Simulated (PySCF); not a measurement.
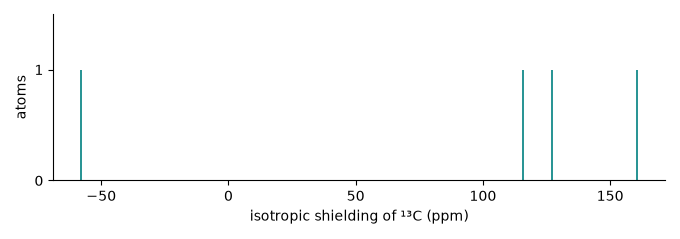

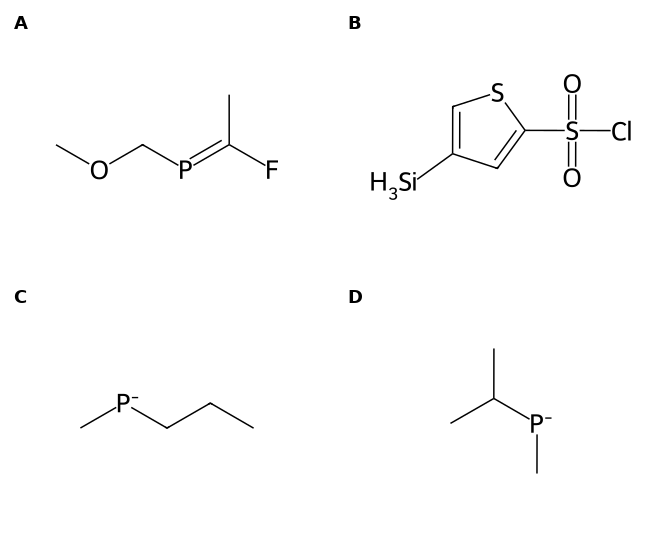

The sticks are computed shieldings of one of the molecules, for one fixed geometry (GFN2-xTB) with near-equal lines merged to their mean. Low shielding means a high chemical shift. Method: GIAO PBE0/pcSseg-1 NMR shielding, non-relativistic, gas phase (PySCF 2.14.0).

Match the spectrum to a structure.

A, `COC/P=C(\C)F`. Its 4 C atoms give lines at −58.0, 115.7, 127.2, 160.7 ppm.

The geometry is semi-empirical. Around P, Si such bond lengths and angles can be off by a tenth of an ångström or more and by several degrees, and values that hang on the shape move with them.

Timing: 4 timed runs behind this (PBE0/pcSseg-1 NMR shielding; inputs of 15 atoms) needed 36 s to 1.9 min of wall time each, on one thread (processor not recorded).
